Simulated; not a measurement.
# Atoms in PtSe₂

PtSe₂ (space group P4₂/mnm, No. 136); a = 5.635 Å and c = 3.962 Å. The picture shows the structure after relaxing cell and atoms with LDA.

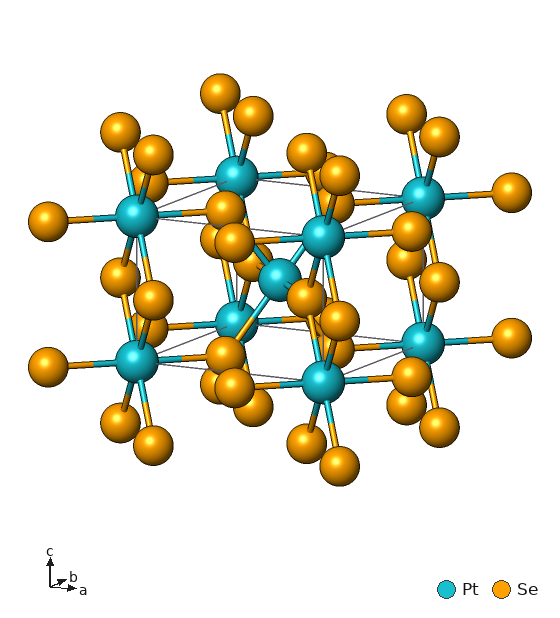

The frame is the conventional cell. Atoms beyond the cell are drawn where they complete the neighbours of those inside.

## Questions

1. How many Se atoms surround each Pt, and how are they arranged?
2. And seen from Se: to which atoms is it bound?
3. Which formula do these two numbers give?

## Answers

1. Six Se, at the corners of a distorted octahedron, 2.47–2.49 Å away.
2. To three Pt.
3. Each Pt has 6 bonds to Se and each Se has 3 to Pt, so there are 6/3 = 2 Se for each Pt: PtSe₂.

The structure was constructed for the calculation and doesn't come from an experiment.

Cost of the run (cell relaxation, LDA, PtSe2, 6 atoms, k-mesh 6×6×10, cutoff 420 eV): 36 s of wall time on 8 threads of Arm Neoverse N1, shared host.
